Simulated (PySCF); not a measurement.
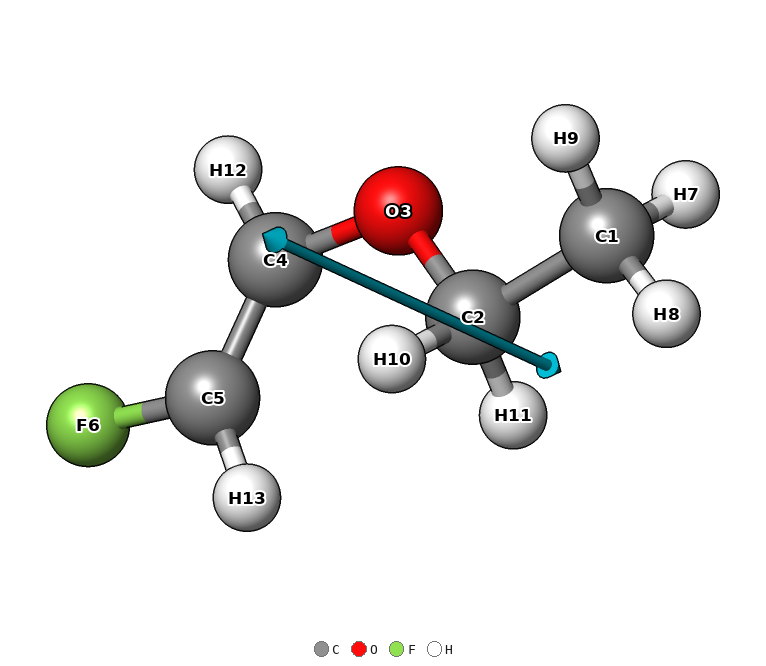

The double arrow shows the direction of the transition dipole to excited singlet state 1 (its length means nothing). The geometry was computed by an optimisation with GFN2-xTB. No frequency run is at hand to confirm it as a minimum. Properties computed with TDDFT PBE0/def2-SVPD, vertical, gas phase, core orbitals frozen in the response (PySCF 2.14.0).

### Give its energy, strength and character.

6.27 eV (198 nm), oscillator strength 0.026, mainly HOMO → LUMO (weight 0.83); transition dipole 1.05 D.

The TDDFT PBE0/def2-SVPD run behind this (13 atoms in its input) took 30 s (wall time) on one thread (processor not recorded).
